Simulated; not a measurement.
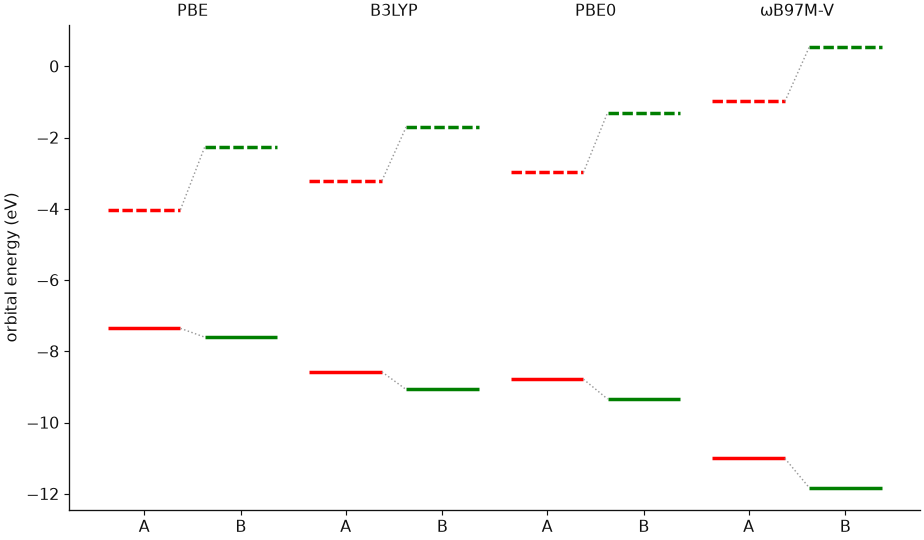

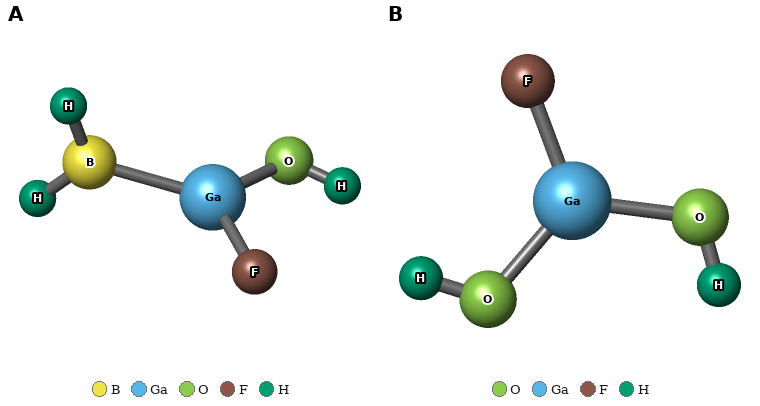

One change: A, GaBH₃OF (SMILES [BH2][Ga]([OH])[F]), becomes B, GaH₂O₂F (SMILES [OH][Ga]([OH])[F]). BH₂ on Ga is replaced by OH. HOMO (solid) and LUMO (dashed) computed in def2-TZVPP at PBE0-D4/def2-TZVP geometries, both minima by their frequencies, gas phase. Empty levels above zero depend strongly on the basis.

What does the change do to HOMO and LUMO?

PBE: the HOMO falls by 0.25 eV, the LUMO rises by 1.75 eV, and the separation goes from 3.33 to 5.33 eV. B3LYP: the HOMO falls by 0.49 eV, the LUMO rises by 1.51 eV, and the separation goes from 5.37 to 7.37 eV. PBE0: the HOMO falls by 0.56 eV, the LUMO rises by 1.68 eV, and the separation goes from 5.80 to 8.04 eV. ωB97M-V: the HOMO falls by 0.82 eV, the LUMO rises by 1.51 eV, and the separation goes from 10.02 to 12.35 eV.

Do the functionals agree on the effect?

They agree on the direction for both levels; the HOMO shift lies between −0.82 and −0.25 eV and the LUMO shift between 1.51 and 1.75 eV, while the separations themselves differ by up to 7.0 eV between functionals.
